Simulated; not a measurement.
# OsCl2 (element-swapped structure): how the settings move a single-point run

Question: which choices in the input matter for OsCl2 (element-swapped structure)?

Computed with an electronic-structure code (reference: DFT PBE, plane waves, PAW, scalar-relativistic, no spin polarisation, unless a step's input says otherwise).

### Step 1. Starting point

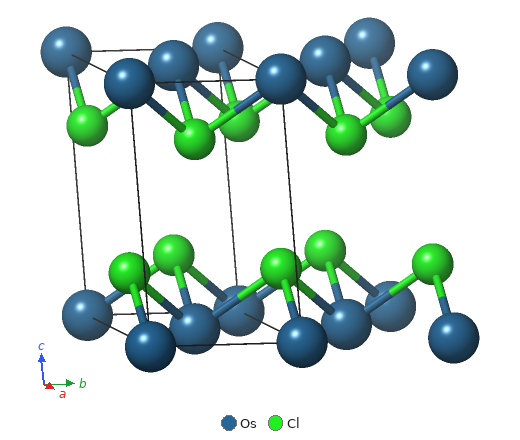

Start, viewed slightly off an axis; osmium blue, chlorine green. 1×2×1 cells are drawn. Atoms on the faces are drawn again on the opposite ones. The cell drawn here is the conventional one.

Cell or atoms stand a little off a more symmetric structure (R-3m at a tolerance of 0.3 Å), so results at this geometry aren't those of that ideal crystal.

Coordinates:

```cif
data_structure
_symmetry_space_group_name_H-M 'P 1'
_symmetry_Int_Tables_number 1
_cell_length_a 3.5949
_cell_length_b 3.5949
_cell_length_c 6.2622
_cell_angle_alpha 106.680
_cell_angle_beta 73.320
_cell_angle_gamma 119.537
_cell_volume 66.41
loop_
_atom_site_label
_atom_site_type_symbol
_atom_site_fract_x
_atom_site_fract_y
_atom_site_fract_z
_atom_site_occupancy
Os1 Os 0.00000 0.00000 0.00000 1
Cl1 Cl 0.75000 0.25000 0.75000 1
Cl2 Cl 0.25000 0.75000 0.25000 1
```

### Step 2. Baseline

input.yaml reads:

```yaml
crystal:
  lattice:
    - [0.01446567, -1.88631401, 3.06016223]
    - [1.03181923, -1.57915766, -3.06016223]
    - [5.23042153, 1.57915766, 3.06016223]
  atoms:
    - { symbol: Os, position: [0.0, 0.0, 0.0] }
    - { symbol: Cl, position: [0.75, 0.25, 0.75] }
    - { symbol: Cl, position: [0.25, 0.75, 0.25] }
  symmetry: { tolerance: 0.0003 }
kpoints:
  mp_grid: { grid: [6, 6, 3], shift: [0, 0, 0] }
magnetization:
  spin_polarized: false
scf:
  occupations: { method: fermi_dirac, width: 0.0102 }
hamiltonian:
  pseudopotentials: { kind: paw }
  xc: pbe
basis:
  ecutwfc: 420
output:
  forces: true
  stress: true
  eigenvalues: true
```

On the command line:

```sh
dft run input.yaml --threads 1 --pin off --max-ram 2560MiB --backend cpu --events-out ev --progress --plain --runs-dir out
```

Log (excerpt; [...] marks lines left out):

```text
Warning: crystal.lattice misses the space group found at crystal.symmetry.tolerance 3.0e-4 in a digit that the deck types, which is why this is a warning: making the lattice exact moves one of its numbers by a whole unit of that number's last typed decimal, or more. The operation that it [...]
Warning: RAYON_NUM_THREADS=1 ignored (pool sized by the plan → 1); use --threads N
[...]
Pseudopotentials: kind: paw
Pseudopotential: Os, paw, valence charge 16, recommended cutoff 420 eV (normal), Os.paw
Pseudopotential: Cl, paw, valence charge 7, recommended cutoff 420 eV (normal), Cl.paw
Functional definition: PBE
[...]
Crystal: 3 atoms, lattice volume = 66.410 Å³
Basis set: ecut = 420 eV, 1285 PW (Γ), exchange–correlation on 50×50×90 points (8 copies of the dense FFT grid, shifted against one another)
Bands: 19, of which v1, the nominal top of the filled ones, is band 15 counted from 1 (14 counted from 0)
Symmetry: 4 space group operations
Space group: C2/m (ITA 12), of the structure as read, at distance tolerance 1.2e-3 Å
k-points: 34 of 108
[...]
SCF iter   1: F=—  HF=-13542.242669 eV  |F-HF|=—  |Δ(HF+E_count)|=         —  Δρ=5.78e-3  dr2=3.61e-2  ethr=1.77e-3  ⟨swp⟩=6.1  Hψ=3015  notcnv=0
[...]
SCF iter   7: F=-13542.237944 eV  HF=-13542.237944 eV  |F-HF|=4.55e-9  |Δ(HF+E_count)|=   3.02e-7  Δρ=3.41e-6  dr2=5.85e-9  ethr=3.33e-10  ⟨swp⟩=5.0  Hψ=2705  notcnv=0
[...]
SCF converged after 7 iterations
Free energy (F): -13542.237944 eV
[...]
E sigma→0 (E₀):  -13542.237944 eV
Fermi energy:    8.971496 eV
[...]
--- Forces (eV/Å), atoms counted from 1 ---
  atom   1  Os     0.00000000    -0.00000000     0.00000000
  atom   2  Cl     2.11068019     0.63725111     0.36422980
  atom   3  Cl    -2.11068019    -0.63725111    -0.36422980
[...]
--- Stress (GPa, compression-positive) ---
      -13.176011      -1.755487      -1.054911
       -1.755487      -7.891562      -0.318496
       -1.054912      -0.318496      -6.905752
  P = ⅓ Tr σ = -9.3244 GPa (-93.244 kbar)
--- Band table (eV; the first three rows and the last of 34) ---
  k-point 0: bands = ["-76.8018", "-36.3674", "-36.2291", "-36.2158", "-8.9417", "-8.1163", "1.3159", "3.0423", "3.0697", "4.7577", "4.7853", "4.8396", "7.4121", "7.4669", "7.6807", "9.5413", "9.5572", "10.3737", "12.8645"]
[...]
```

Run time: 2.7 s. Hardware: 1 thread of Arm Neoverse V1, shared host; peak memory 0.33 GiB.

### Step 3. Changing settings: mixing.algorithm anderson, mixing.beta 0.7, mixing.ndim 16, ecutwfc 500 eV, ecutrho_ratio 6

input.yaml, as its differences from that of step 2:

```diff
@@ -16,2 +16,3 @@
   occupations: { method: fermi_dirac, width: 0.0102 }
+  mixing: { algorithm: anderson, beta: 0.7, ndim: 16 }
 hamiltonian:
@@ -20,3 +21,4 @@
 basis:
-  ecutwfc: 420
+  ecutwfc: "500 eV"
+  ecutrho_ratio: 6
 output:
@@ -25 +27,5 @@
   eigenvalues: true
+  write_density: true
+  write_potential: true
+  elf: true
+  volumetric_format: npy
```

On the command line:

```sh
dft run input.yaml --threads 1 --pin off --max-ram 2560MiB --backend cpu --events-out ev --progress --plain --runs-dir out
```

Log (excerpt; [...] marks lines left out):

```text
Warning: crystal.lattice misses the space group found at crystal.symmetry.tolerance 3.0e-4 in a digit that the deck types, which is why this is a warning: making the lattice exact moves one of its numbers by a whole unit of that number's last typed decimal, or more. The operation that it [...]
Warning: RAYON_NUM_THREADS=1 ignored (pool sized by the plan → 1); use --threads N
[...]
[... 4 set-up lines as earlier in the session ...]
[...]
Crystal: 3 atoms, lattice volume = 66.410 Å³
Basis set: ecut = 500 eV, 1717 PW (Γ), exchange–correlation on 72×72×120 points (8 copies of the dense FFT grid, shifted against one another)
Bands: 19, of which v1, the nominal top of the filled ones, is band 15 counted from 1 (14 counted from 0)
[... 2 set-up lines as earlier in the session ...]
k-points: 34 of 108
[...]
SCF iter   6: F=-13542.240221 eV  HF=-13542.240221 eV  |F-HF|=1.58e-7  |Δ(HF+E_count)|=   1.40e-6  Δρ=1.64e-5  dr2=9.57e-8  ethr=3.33e-10  ⟨swp⟩=7.7  Hψ=4685  notcnv=0
[...]
SCF converged after 6 iterations
Stability not checked: this state was not tested for a lower state beside it, because the mixer in use, unlike msr1, does not test its closes by its own steps (another_mixer; see scf.mixing.algorithm and scf.lower_state_search)
Free energy (F): -13542.240221 eV
[...]
E sigma→0 (E₀):  -13542.240221 eV
Fermi energy:    8.971593 eV
[...]
--- Forces (eV/Å), atoms counted from 1 ---
  atom   1  Os     0.00000000     0.00000000     0.00000000
  atom   2  Cl     2.11097263     0.63733940     0.36428695
  atom   3  Cl    -2.11097263    -0.63733940    -0.36428695
[...]
--- Stress (GPa, compression-positive) ---
      -13.178649      -1.755273      -1.054908
       -1.755273      -7.894845      -0.318495
       -1.054908      -0.318495      -6.908718
  P = ⅓ Tr σ = -9.3274 GPa (-93.274 kbar)
--- Band table (eV; the first three rows and the last of 34) ---
  k-point 0: bands = ["-76.8048", "-36.3684", "-36.2301", "-36.2169", "-8.9418", "-8.1163", "1.3158", "3.0423", "3.0698", "4.7577", "4.7852", "4.8396", "7.4120", "7.4668", "7.6805", "9.5416", "9.5575", "10.3735", "12.8643"]
[...]
```

It took 4.5 s on 1 thread of Arm Neoverse V1, shared host; peak memory 0.39 GiB.

Changing the mixing, cutoff and numerical grids moves the energy by -0.8 meV/atom.

### Step 4. Variant: ecutrho_ratio 8

input.yaml, as its differences from that of step 2:

```diff
@@ -21,2 +21,3 @@
   ecutwfc: 420
+  ecutrho_ratio: 8
 output:
```

On the command line:

```sh
dft run input.yaml --threads 1 --pin off --max-ram 2560MiB --backend cpu --events-out ev --progress --plain --runs-dir out
```

Log (excerpt; [...] marks lines left out):

```text
Warning: crystal.lattice misses the space group found at crystal.symmetry.tolerance 3.0e-4 in a digit that the deck types, which is why this is a warning: making the lattice exact moves one of its numbers by a whole unit of that number's last typed decimal, or more. The operation that it [...]
Warning: RAYON_NUM_THREADS=1 ignored (pool sized by the plan → 1); use --threads N
[...]
[... 4 set-up lines as earlier in the session ...]
[...]
Crystal: 3 atoms, lattice volume = 66.410 Å³
Basis set: ecut = 420 eV, 1285 PW (Γ), exchange–correlation on 72×72×120 points (8 copies of the dense FFT grid, shifted against one another)
Bands: 19, of which v1, the nominal top of the filled ones, is band 15 counted from 1 (14 counted from 0)
[... 2 set-up lines as earlier in the session ...]
k-points: 34 of 108
[...]
SCF iter   1: F=—  HF=-13542.243044 eV  |F-HF|=—  |Δ(HF+E_count)|=         —  Δρ=5.90e-3  dr2=3.62e-2  ethr=1.77e-3  ⟨swp⟩=6.1  Hψ=3009  notcnv=0
[...]
SCF iter   7: F=-13542.237939 eV  HF=-13542.237939 eV  |F-HF|=4.45e-9  |Δ(HF+E_count)|=   2.98e-7  Δρ=3.44e-6  dr2=5.90e-9  ethr=3.33e-10  ⟨swp⟩=5.0  Hψ=2705  notcnv=0
[...]
SCF converged after 7 iterations
Free energy (F): -13542.237939 eV
[...]
E sigma→0 (E₀):  -13542.237939 eV
Fermi energy:    8.971496 eV
[...]
--- Forces (eV/Å), atoms counted from 1 ---
  atom   1  Os     0.00000000    -0.00000000     0.00000000
  atom   2  Cl     2.11067958     0.63725092     0.36422965
  atom   3  Cl    -2.11067958    -0.63725092    -0.36422965
[...]
--- Stress (GPa, compression-positive) ---
      -13.176020      -1.755487      -1.054911
       -1.755487      -7.891570      -0.318496
       -1.054911      -0.318496      -6.905759
  P = ⅓ Tr σ = -9.3244 GPa (-93.244 kbar)
--- Band table (eV; the first three rows and the last of 34) ---
  k-point 0: bands = ["-76.8018", "-36.3674", "-36.2291", "-36.2158", "-8.9417", "-8.1163", "1.3159", "3.0423", "3.0697", "4.7577", "4.7853", "4.8396", "7.4121", "7.4669", "7.6807", "9.5413", "9.5572", "10.3737", "12.8645"]
[...]
```

It took 2.9 s on 1 thread of Arm Neoverse V1, shared host; peak memory 0.38 GiB.

Changing the numerical grids leaves the energy as it was (0.0 meV/atom).

### Step 5. Changing settings: occupations.method methfessel_paxton, occupations.width 0.01, preconditioner none, dispersion d3bj

input.yaml, as its differences from that of step 2:

```diff
@@ -15,3 +15,4 @@
 scf:
-  occupations: { method: fermi_dirac, width: 0.0102 }
+  occupations: { method: methfessel_paxton, width: 0.01 }
+  mixing: { preconditioner: none }
 hamiltonian:
@@ -19,2 +20,3 @@
   xc: pbe
+  dispersion: d3bj
 basis:
@@ -25 +27,5 @@
   eigenvalues: true
+  write_density: true
+  write_potential: true
+  elf: true
+  volumetric_format: npy
```

On the command line:

```sh
dft run input.yaml --threads 1 --pin off --max-ram 2560MiB --backend cpu --events-out ev --progress --plain --runs-dir out
```

Log (excerpt; [...] marks lines left out):

```text
Warning: crystal.lattice misses the space group found at crystal.symmetry.tolerance 3.0e-4 in a digit that the deck types, which is why this is a warning: making the lattice exact moves one of its numbers by a whole unit of that number's last typed decimal, or more. The operation that it [...]
Warning: RAYON_NUM_THREADS=1 ignored (pool sized by the plan → 1); use --threads N
[...]
[... 4 set-up lines as earlier in the session ...]
[...]
Crystal: 3 atoms, lattice volume = 66.410 Å³
Basis set: ecut = 420 eV, 1285 PW (Γ), exchange–correlation on 50×50×90 points (8 copies of the dense FFT grid, shifted against one another)
Bands: 19, of which v1, the nominal top of the filled ones, is band 15 counted from 1 (14 counted from 0)
[... 2 set-up lines as earlier in the session ...]
k-points: 34 of 108
[...]
Free energy (F): -13543.038027 eV
[...]
E sigma→0 (E₀):  -13543.038027 eV
Fermi energy:    8.970321 eV
Step filling:    the computed levels leave a gap of 0.5221 eV = 52.2 smearing widths at the electron count; against every level under it full and every level over it empty, smearing changes F+E_penalty+E_count by +1.32e-297 meV and its σ→0 estimate by -4.49e-295 meV
[...]
--- Forces (eV/Å), atoms counted from 1 ---
  atom   1  Os     0.00000000     0.00000000     0.00000000
  atom   2  Cl     2.10394760     0.63521842     0.36295419
  atom   3  Cl    -2.10394760    -0.63521842    -0.36295419
[...]
--- Stress (GPa, compression-positive) ---
      -15.239531      -1.759636      -1.058245
       -1.759636      -9.942594      -0.319503
       -1.058246      -0.319503      -8.954873
  P = ⅓ Tr σ = -11.3790 GPa (-113.790 kbar)
--- Band table (eV; the first three rows and the last of 34) ---
  k-point 0: bands = ["-76.8018", "-36.3674", "-36.2291", "-36.2158", "-8.9417", "-8.1163", "1.3159", "3.0423", "3.0697", "4.7577", "4.7853", "4.8396", "7.4121", "7.4669", "7.6807", "9.5413", "9.5572", "10.3737", "12.8645"]
[...]
```

Run time: 3.4 s. Hardware: 1 thread of Arm Neoverse V1, shared host; peak memory 0.33 GiB.

The energy moves by -266.7 meV/atom, nearly all of it the dispersion term itself (-266.7 meV/atom); that offset belongs to the model and is no gain or loss of stability; the pressure goes from -9.3 to -11.4 GPa.

### Step 6. Changed: occupations.method cold, occupations.width 0.05, ecutrho_ratio 4

input.yaml, as its differences from that of step 2:

```diff
@@ -15,3 +15,3 @@
 scf:
-  occupations: { method: fermi_dirac, width: 0.0102 }
+  occupations: { method: cold, width: 0.05 }
 hamiltonian:
@@ -21,2 +21,3 @@
   ecutwfc: 420
+  ecutrho_ratio: 4
 output:
```

On the command line:

```sh
dft run input.yaml --threads 1 --pin off --max-ram 2560MiB --backend cpu --events-out ev --progress --plain --runs-dir out
```

Log (excerpt; [...] marks lines left out):

```text
Warning: crystal.lattice misses the space group found at crystal.symmetry.tolerance 3.0e-4 in a digit that the deck types, which is why this is a warning: making the lattice exact moves one of its numbers by a whole unit of that number's last typed decimal, or more. The operation that it [...]
Warning: RAYON_NUM_THREADS=1 ignored (pool sized by the plan → 1); use --threads N
[...]
[... 4 set-up lines as earlier in the session ...]
[...]
Crystal: 3 atoms, lattice volume = 66.410 Å³
Basis set: ecut = 420 eV, 1285 PW (Γ), exchange–correlation on 50×50×90 points (8 copies of the dense FFT grid, shifted against one another)
Bands: 19, of which v1, the nominal top of the filled ones, is band 15 counted from 1 (14 counted from 0)
[... 2 set-up lines as earlier in the session ...]
k-points: 34 of 108
[...]
Free energy (F): -13542.237944 eV
[...]
E sigma→0 (E₀):  -13542.237944 eV
Fermi energy:    9.004613 eV
Step filling:    the computed levels leave a gap of 0.5221 eV = 10.4 smearing widths at the electron count; against every level under it full and every level over it empty, smearing changes F+E_penalty+E_count by +2.02e-15 meV and its σ→0 estimate by -9.15e-13 meV
[...]
--- Forces (eV/Å), atoms counted from 1 ---
  atom   1  Os     0.00000000     0.00000000     0.00000000
  atom   2  Cl     2.11068164     0.63725155     0.36423019
  atom   3  Cl    -2.11068164    -0.63725155    -0.36423019
[...]
--- Stress (GPa, compression-positive) ---
      -13.176005      -1.755490      -1.054916
       -1.755490      -7.891549      -0.318497
       -1.054916      -0.318497      -6.905754
  P = ⅓ Tr σ = -9.3244 GPa (-93.244 kbar)
--- Band table (eV; the first three rows and the last of 34) ---
  k-point 0: bands = ["-76.8018", "-36.3674", "-36.2291", "-36.2158", "-8.9417", "-8.1163", "1.3159", "3.0423", "3.0697", "4.7577", "4.7853", "4.8396", "7.4121", "7.4669", "7.6807", "9.5413", "9.5572", "10.3737", "12.8645"]
[...]
```

Wall time 2.6 s (1 thread of Arm Neoverse V1, shared host); peak memory 0.33 GiB.

The changed input (smearing) leaves the energy the same to the digits printed.

### Step 7. Comparison

| run | ending | energy change | pressure (GPa) | gap (eV) | force (eV/Å) | cycles | time |
| --- | --- | --- | --- | --- | --- | --- | --- |
| reference | converged | 0 | -9.3 | 0.52 | 2.23 | 7 | 2.7 s |
| 1: mixing.algorithm anderson, mixing.beta 0.7, mixing.ndim 16, ecutwfc 500 eV, ecutrho_ratio 6 | converged | -0.8 meV/atom | -9.3 | 0.52 | 2.23 | 6 | 4.5 s |
| 2: ecutrho_ratio 8 | converged | 0.0 meV/atom | -9.3 | 0.52 | 2.23 | 7 | 2.9 s |
| 3: occupations.method methfessel_paxton, occupations.width 0.01, preconditioner none, dispersion d3bj | converged | -266.7 meV/atom (σ→0) (offset of the dispersion model) | -11.4 | 0.52 | 2.23 | 7 | 3.4 s |
| 4: occupations.method cold, occupations.width 0.05, ecutrho_ratio 4 | converged | 0.0 meV/atom (σ→0) | -9.3 | 0.52 | 2.23 | 7 | 2.6 s |

Times don't compare one to one where runs were asked for different outputs or read a saved state (see the inputs); cycles may leave out searches for a lower state.

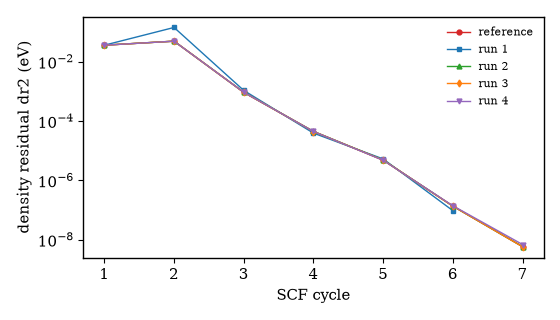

Residual by cycle in the longest SCF loop of each run; runs are numbered as in the table.

**Reading.** The pressure spans -11.4 to -9.3 GPa over the reference and the converged variants. The gap of the reference lacks spin-orbit coupling, though the cell holds Os.

The reference has limits of its own: spin-orbit coupling, which can shrink the gap with elements this heavy, is left out; the cell is far from equilibrium (-9 GPa, forces up to 2.2 eV/Å), so its values aren't those of the relaxed material; the structure is made up and not relaxed.

The gaps are Kohn-Sham values of a semilocal functional, not quasiparticle or optical gaps. Such gaps usually fall short of the measured ones.
